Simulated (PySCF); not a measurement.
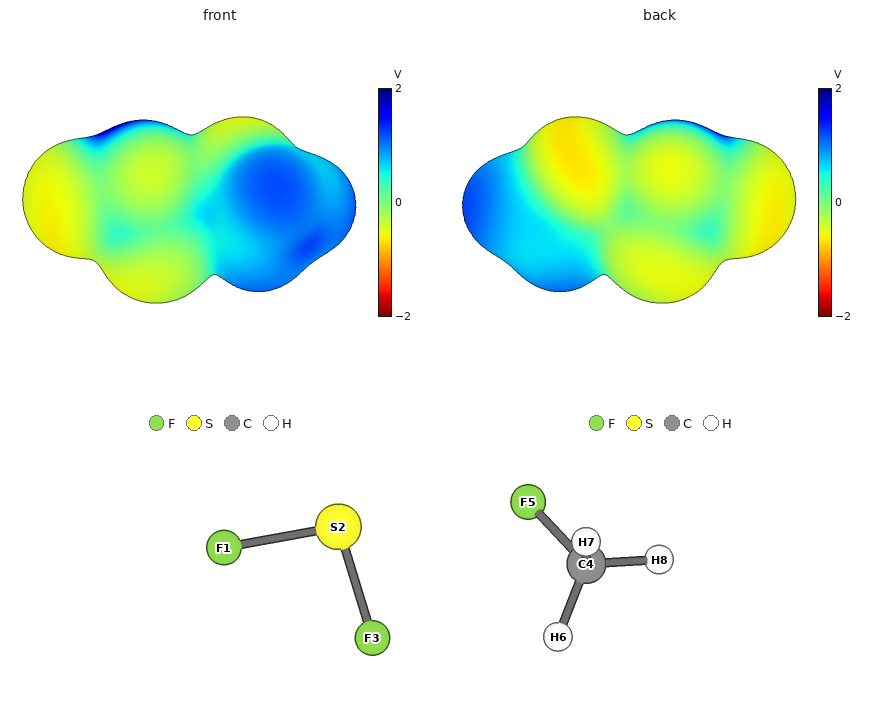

Figure 1: F₂S···CH₃F (SMILES FSF.CF). The molecular electrostatic potential painted on the density surface at 0.002 e/bohr³, seen from the front and from behind; red is negative and blue positive. The bare structure is drawn below in the same view.

Geometry: PBE0-D3(BJ)/def2-SVPD.

All numbers below come from wB97M-D3(BJ)/def2-TZVPD, SCF density, gas phase in PySCF.

```yaml
atoms:
  - { symbol: F, position_ang: [-1.1368, -0.7361, -0.2367] }
  - { symbol: S, position_ang: [-0.4693, 0.6445, 0.3136] }
  - { symbol: F, position_ang: [1.0662, 0.2982, -0.1010] }
  - { symbol: C, position_ang: [1.9815, 2.6992, 1.8643] }
  - { symbol: F, position_ang: [0.7529, 2.8409, 1.2357] }
  - { symbol: H, position_ang: [2.5774, 1.9675, 1.3039] }
  - { symbol: H, position_ang: [1.8091, 2.3478, 2.8901] }
  - { symbol: H, position_ang: [2.4780, 3.6782, 1.8707] }
```

Where is the surface potential most negative and most positive?

The most negative region (about −0.7 V) lies over F1 and F5, the most positive (about +1.6 V) over S2.

What dipole moment does the calculation give?

Its dipole moment is 2.52 D.

Cost: the PySCF run behind this (8 atoms in its input) took 38 s of wall time on one thread of Intel Xeon 6975P-C, with a peak memory of 0.64 GiB. The host was shared with other jobs, which can slow a run.
